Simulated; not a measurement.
**Sr2Ge2As: a trial structure relaxed**

Where does this trial cell of Sr2Ge2As go when cell and atoms are let free?

Method: DFT PBE, scalar-relativistic, plane waves, PAW.

## (1) The structure to begin with

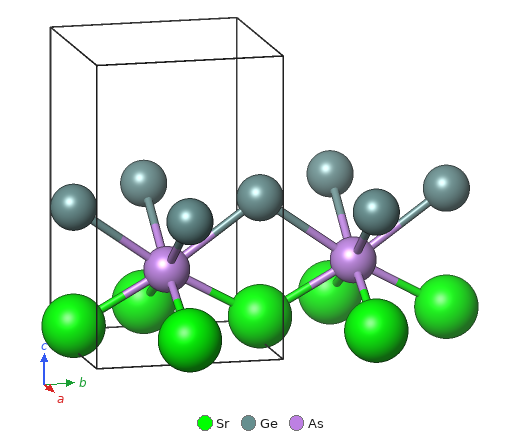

Start, viewed slightly off an axis; strontium green, germanium teal, arsenic purple. 1×2×1 cells are drawn. Atoms on the faces are drawn again on the opposite ones.

Structure file:

```
CELL_PARAMETERS angstrom
4.33828 0.00000 0.00000
0.00000 4.33828 0.00000
0.00000 0.00000 7.00190
ATOMIC_POSITIONS crystal
Sr 0.50000 0.00000 0.07860
Sr 0.00000 0.50000 0.07860
Ge 0.50000 0.00000 0.46944
Ge 0.00000 0.50000 0.46944
As 0.50000 0.50000 0.24896
```

Recipe of the guess: random cell by space group and Wyckoff sites (P4mm, No. 99). Its size is a rough estimate.

## (2) A first look at the guess

input.yaml

```yaml
crystal:
  lattice:
    - [4.33827754, 0.0, 0.0]
    - [0.0, 4.33827754, 0.0]
    - [0.0, 0.0, 7.00190023]
  atoms:
    - { symbol: Sr, position: [0.5, 0.0, 0.07860045] }
    - { symbol: Sr, position: [0.0, 0.5, 0.07860045] }
    - { symbol: Ge, position: [0.5, 0.0, 0.469444] }
    - { symbol: Ge, position: [0.0, 0.5, 0.469444] }
    - { symbol: As, position: [0.5, 0.5, 0.24895841] }
basis:
  ecutwfc: 420
kpoints:
  mp_grid: { grid: [4, 4, 4] }
hamiltonian:
  xc: pbe
scf:
  occupations: { method: gaussian, width: 0.1 }
  lower_state_search: "off"
output:
  forces: true
  stress: true
  eigenvalues: true
```

On the command line:

```sh
dft run input.yaml --threads 1 --pin off --max-ram 2560MiB --backend cpu --events-out ev --progress --plain --runs-dir out
```

The log of the run (excerpt; [...] marks lines left out):

```text
[...]
SCF converged after 10 iterations
Free energy (F): -20527.495309 eV
[...]
E sigma→0 (E₀):  -20527.470904 eV
Entropy (-TS):   -0.048810 eV (-9.762 meV/atom)
Fermi energy:    9.215001 eV
[...]
--- Forces (eV/Å), atoms counted from 1 ---
  atom   1  Sr    -0.00000000     0.00000000    -6.06394803
  atom   2  Sr    -0.00000000     0.00000000    -6.06394803
  atom   3  Ge     0.00000000     0.00000000     2.47246926
  atom   4  Ge     0.00000000     0.00000000     2.47246926
  atom   5  As     0.00000000     0.00000000     7.18288841
[...]
--- Stress (GPa, compression-positive) ---
       26.627477       0.000000       0.000000
        0.000000      26.627477       0.000000
        0.000000       0.000000      22.099336
  P = ⅓ Tr σ = 25.1181 GPa (251.181 kbar)
--- Band table (eV; the first three rows and the last of 18) ---
[...]
```

It took 12 s on 1 thread of Intel Xeon Platinum 8259CL at 2.50GHz (Skylake/Cascade Lake), shared host; peak memory 0.43 GiB.

Read-out: pressure 25.1 GPa, largest force 7.18 eV/Å, gap on this mesh none (metal). A guess like this is first relaxed loosely on the coarse mesh.

(Continued in part 2 of 3.)
